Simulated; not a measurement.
System: YbS.

```xyz
4
Lattice="3.9156 0.0000 0.0000 -1.9578 3.3910 0.0000 0.0000 0.0000 6.8117" Properties=species:S:1:pos:R:3 pbc="T T T"
Yb    0.0000    0.0000    0.0000
Yb    0.0000    0.0000    3.4059
S     0.0000    2.2607    1.7029
S     1.9578    1.1303    5.1088
```

Space group P6₃/mmc; a generated structure, not necessarily the stable one; computed without spin polarisation; no Hubbard U on the f states and no spin–orbit coupling.

Computed with DFT PBE, scalar-relativistic, plane waves, PAW.

**What will maps of the valence pseudo-density and electron localisation function show?**

Yb–S (2.83 Å): ρ at the midpoint is about 0.24 e/Å³; the ELF peaks at about 0.85 in the valence shell of S, 0.8 Å from its nucleus, and drops to about 0.10 between the two atoms (no localised pair shows between them).

**Does the calculation give a band gap?**

It is metallic or semimetallic at this level of theory: no gap opens; semilocal functionals without U, or without the true magnetic order, often close the gap of such compounds.

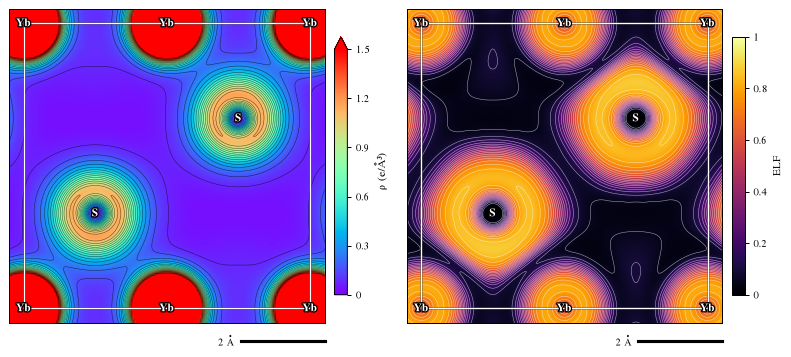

Computed valence pseudo-density and electron localisation function on the (110) plane of the conventional cell, in this order. 

In a PAW calculation such maps are meaningful between the atoms, not at the nuclei.

Timing: the PBE cell relaxation behind this (4 atoms in its input) took 84 s on one thread of Arm Neoverse V1, with a peak memory of 0.48 GiB. Command: `dft run input.yaml --threads 1 --pin off --max-ram 2560MiB --backend cpu --events-out ev --progress --plain --runs-dir out`. The host was shared, and the program was a development build.
